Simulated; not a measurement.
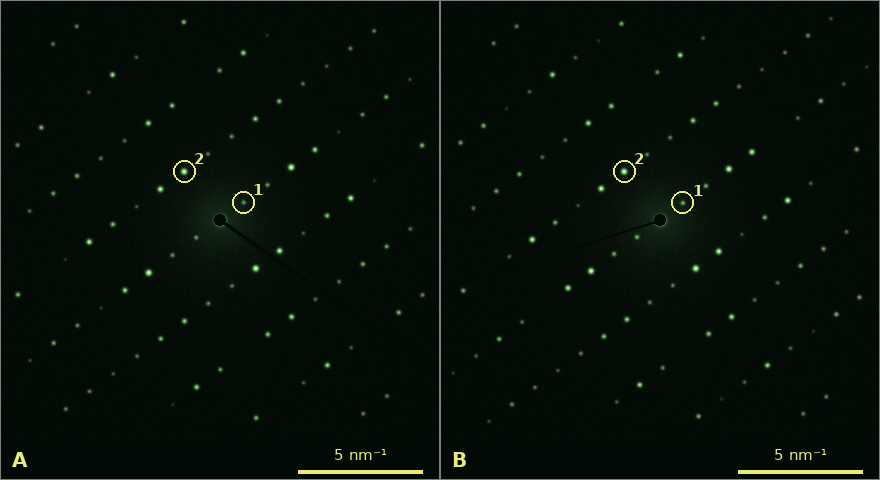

Kinematic electron diffraction patterns (300 kV, B = 0.5 Å², same scale) along [010] of the run's own cell, for the start and the end of one relaxation of Na2CdS2 with the program, DFT PBE, scalar-relativistic, plane waves, PAW. k mesh 6×6×4. The start is a generated model structure, and the relaxation ends in the nearest stationary point of its symmetry, not necessarily the ground state. Spot 1 is 0 0 -1 and spot 2 is -1 0 0 in both.

Start structure:

```
Na Cd S
1.0
     4.72732    0.00000    0.00000
    -2.36366    4.09398    0.00000
     0.00000    0.00000    8.34396
Na Cd S
2 1 2
Cartesian
  0.0000 2.7293 2.6825
  2.3637 1.3647 5.6615
  0.0000 0.0000 0.0000
  0.0000 0.0000 2.3328
  0.0000 0.0000 6.0112
```

Q: Which pattern belongs to the start structure, and which to the relaxed one?

A: A is the start: its cell gives d(1) = 8.344 Å, d(2) = 4.094 Å and an angle of 90.0°. B is the relaxed structure, with d(1) = 8.625 Å (+3.4 %), d(2) = 4.092 Å (-0.0 %) and 90.0°.

Q: What did the relaxation do to the structure and the energy?

A: The volume changed by +3.3 % to 33.35 Å³ an atom; with the mean shift removed, the atoms moved by up to 0.10 Å relative to the cell; the space group stayed P-3m1 (No. 164); the free energy fell by 1.1 meV an atom. Relaxed cell: a = 4.725 Å, b = 4.725 Å, c = 8.625 Å, α = 90.00°, β = 90.00°, γ = 120.00°.

Time and hardware: the PBE cell relaxation behind this (5 atoms in its input) took 42 s of wall time on one thread of Arm Neoverse V2, with a peak memory of 0.43 GiB. The command was `dft run input.yaml --threads 1 --pin off --max-ram 2560MiB --backend cpu --events-out ev --progress --plain --runs-dir out`. The host was shared, and the program was a development build.
